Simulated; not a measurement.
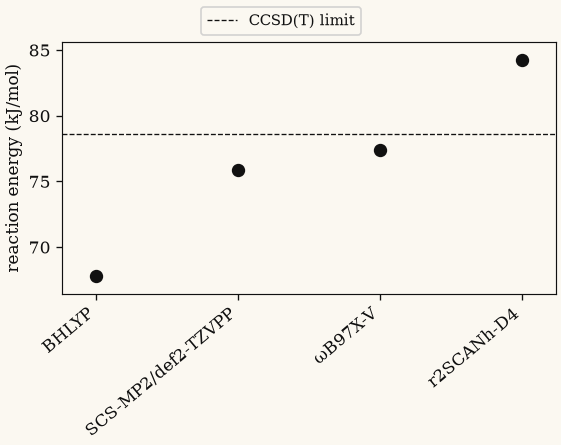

Electronic reaction energy of SiNH₂BrClF (N[Si](F)(Cl)Br) + H₂ ([H][H]) → SiNH₃BrF (N[SiH](F)Br) + HCl (Cl) (SMILES in brackets) at several levels (functionals in def2-TZVPP unless a basis is named), isolated molecules at PBE0-D4 triple-zeta geometries, minima by their frequencies, no zero-point or thermal terms. The line is frozen-core CCSD(T) at the basis limit (MP2 extrapolated from triple and quadruple zeta, plus CCSD(T) less MP2 in a smaller set). No dispersion term is added to BHLYP. The distance of SCS-MP2/def2-TZVPP to the limit includes basis error. The limit lies 5.4 kJ/mol from CCSD(T)/def2-TZVPP, so the line itself is uncertain by a part of that.

### What do zero-point energy and temperature add?

Zero-point change 9.6 kJ/mol; at 298.15 K and 1 bar the CCSD(T) limit plus thermal terms gives an enthalpy of reaction of 84.7 and a free energy of 77.8 kJ/mol (harmonic PBE0-D4 modes, ideal gas).

### What range do the values span, the line included?

From 67.8 kJ/mol (BHLYP) to 84.3 kJ/mol (r2SCANh-D4).

Caveats: no scalar relativity up to krypton; outer-core shells are correlated without core-valence functions, which makes the correlated values less sure.
